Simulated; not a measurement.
# Is the response still linear at 0.25 V/Å? 2H-MoSSe bilayer, 2H (AA')

The dipole of a slab grows in proportion to a weak field along its normal. Does the weak-field slope carry to a strong field?

Set-up. Plane waves with PAW datasets (the program's set soft_2), PBE-D3(BJ); atoms held at their relaxed places, 18 Å of vacuum, dipole correction, cell area 8.95 Å², 18×18 k-points, smearing 0.05 eV. Without field the slab has a gap of 0.87 eV.

```
  run  field (V/Å)  dipole (e·Å)
run 1        −0.03      −0.08551
run 2         0.00      −0.06948
run 3         0.03      −0.05344
run 4         0.25             ?
```

**Question.** What value belongs in the row marked “?”, and how far can the other rows tell?

A least-squares line through the 3 rows shown has slope 0.534500 and intercept −0.069477; no row lies more than 0.00001 e·Å off it. A perfect conductor with that slope would be 180.95 × 0.53450 / 8.95 = 10.81 Å thick. At 0.25 it gives 0.534500 × 0.25 + (−0.069477) = 0.06415 e·Å, beyond the rows fitted. Rounding and scatter of the rows alone allow about ±0.00004 e·Å there.

The run itself gives 0.06434 e·Å: a miss of +0.00019 e·Å. That is under 1 % of the induced dipole, so the response is still linear.

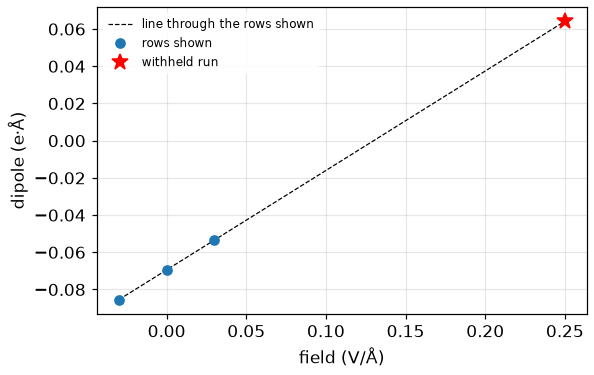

The fit and the withheld run.

Caveats: Ions are held, so this is the electronic response. Of the series that stay linear within 1 %, this collection keeps about one in seven, and it keeps all that bend.

Measured cost of this study's runs, whether or not they are used above (MoSeS, 6 atoms), all on 4 threads of Arm Neoverse V1, shared host:

| run | level | k-mesh | cutoff | runs | wall time |
| --- | --- | --- | --- | --- | --- |
| cell relaxation | PBE-D3(BJ) | 12×12×1 | 420 eV | 1 | 77 s |
| SCF, bands and DOS | PBE-D3(BJ) | 18×18×1 | 420 eV | 2 | 32 to 33 s each |
| SCF and bands | PBE-D3(BJ) | 18×18×1 | 420 eV | 4 | 22 to 24 s each |
| relaxation of atoms | PBE-D3(BJ) | 12×12×1 | 420 eV | 2 | 22 to 26 s each |
| SCF | LDA | 6×6×1 | 420 eV | 2 | 3.5 s each |
| SCF | PBE | 6×6×1 | 420 eV | 2 | 3.7 s each |
| SCF | r2SCAN | 6×6×1 | 500 eV | 2 | 8.3 s each |
| SCF | HSE06 | 6×6×1 | 420 eV | 2 | 42 to 43 s each |

[Logs are printed without paths, hosts, clocks, repeated set-up lines and the standing remarks that a program may print on its own settings, such as how far it seeks lower states.]
